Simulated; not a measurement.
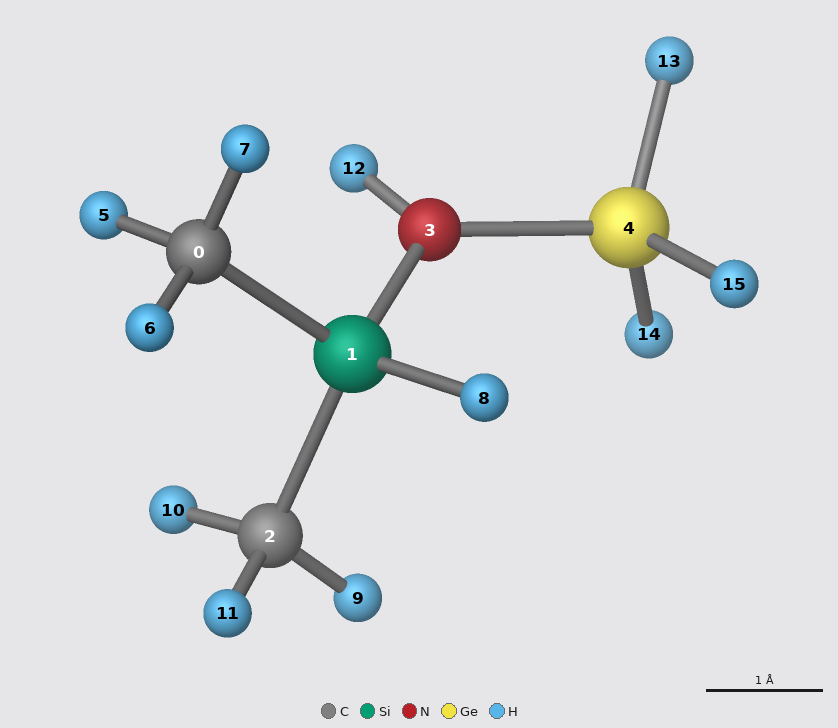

Starting geometry of the run. Atoms are numbered from 0, in the order of the input.

The calculation was set up as follows.

```yaml
crystal:
  periodic: [false, false, false]
  atoms:
    - {symbol: C, position_ang: [-1.290837, 0.772094, 1.691961]}
    - {symbol: Si, position_ang: [0.102783, 0.294636, 0.542236]}
    - {symbol: C, position_ang: [1.077018, -1.113972, 1.297831]}
    - {symbol: N, position_ang: [-0.533027, -0.070090, -1.021050]}
    - {symbol: Ge, position_ang: [0.289431, 0.179396, -2.642297]}
    - {symbol: H, position_ang: [-1.997537, -0.054441, 1.813456]}
    - {symbol: H, position_ang: [-0.909109, 1.026392, 2.684409]}
    - {symbol: H, position_ang: [-1.840622, 1.632679, 1.305082]}
    - {symbol: H, position_ang: [1.030358, 1.444728, 0.336323]}
    - {symbol: H, position_ang: [1.901015, -1.413922, 0.645454]}
    - {symbol: H, position_ang: [0.441879, -1.990036, 1.458558]}
    - {symbol: H, position_ang: [1.500327, -0.825758, 2.264493]}
    - {symbol: H, position_ang: [-1.337050, -0.679925, -1.058599]}
    - {symbol: H, position_ang: [-0.794686, 0.420825, -3.708154]}
    - {symbol: H, position_ang: [1.129885, -1.046111, -3.064758]}
    - {symbol: H, position_ang: [1.207573, 1.400907, -2.500647]}
basis:
  gaussian: {orbitals: "6-31G*"}
hamiltonian: {xc: {name: BLYP}, dispersion: d3bj}
md: {timestep: 2 fs, n_steps: 50, ensemble: nvt_nose_hoover, temperature: 700, initial_velocities: maxwell_boltzmann, seed: 956}
```

Command:

```sh
dft run in.yaml --threads 4 --pin off --events-out ev --progress --plain --max-ram 11315MiB
```

What the program printed (its end):

```
mean field -68130.31256960 eV, -2503.7428065483 hartree, gradient 1.4e-5 eV, S^2 0.000000; 1 other end points of the search recorded, 0 dependent functions left out
the calculation of the forces begins
reference -68130.31296178 eV, -2503.7428209608 hartree; 38, 38 occupied and 83, 83 virtual orbitals, 1575 factors
md step    50: t =   100.00 fs  T =   492.1 K  F+E_penalty+E_count = -68131.05511132 eV  E_kin = 0.890551 eV  conserved = -68130.48099374 eV  (31 SCF iters, 5 dispersion substeps)
Total energy: -68131.05550350 eV, -2503.7701088656 hartree
Atom 0 at    -1.335329     0.997898     1.520365 Å, force     2.515611    -0.591757    -0.876285 eV/Å
Atom 1 at     0.190427     0.185351     0.585941 Å, force    -0.572650    -0.275101     0.190209 eV/Å
Atom 2 at     1.089702    -1.195008     1.702089 Å, force     0.723865     0.295206     0.650579 eV/Å
Atom 3 at    -0.326478    -0.427033    -1.034408 Å, force    -0.724454    -0.285981     0.757081 eV/Å
Atom 4 at     0.219284     0.257532    -2.702640 Å, force     0.323116     1.253871     0.739876 eV/Å
Atom 5 at    -1.783932     1.744334     0.915149 Å, force    -0.888234     0.700181    -0.973963 eV/Å
Atom 6 at    -2.004077     0.322520     1.956262 Å, force    -1.603632    -1.419373     0.370791 eV/Å
Atom 7 at    -0.927385     1.513674     2.352370 Å, force     0.799691     0.859477     1.270377 eV/Å
Atom 8 at     1.124879     1.290194     0.251429 Å, force     0.217336     0.117505    -0.062842 eV/Å
Atom 9 at     2.023818    -1.593960     1.188069 Å, force    -1.259249    -0.059841     0.018880 eV/Å
Atom 10 at     0.288221    -1.944723     1.879288 Å, force     0.538780    -0.360786    -0.347585 eV/Å
Atom 11 at     1.517955    -1.018743     2.770876 Å, force    -0.937027     0.625262    -1.387203 eV/Å
Atom 12 at    -1.173736    -1.049094    -1.078149 Å, force     0.821175     0.743307     0.065336 eV/Å
Atom 13 at    -0.571369    -0.344862    -3.840971 Å, force    -0.618695    -0.291321    -0.431099 eV/Å
Atom 14 at     1.629583    -0.258711    -2.779000 Å, force     0.994053    -0.159969    -0.304938 eV/Å
Atom 15 at     0.329310     1.904665    -2.896192 Å, force    -0.329687    -1.150679     0.320787 eV/Å
Dipole moment:    -0.223722    -0.140466     0.091206 e Å
```

Self-consistency was reached.

Timing: the run behind this (16 atoms in its input) needed 97 s of wall time on 4 threads of Arm Neoverse V1. The host was shared, and the program was a development build.
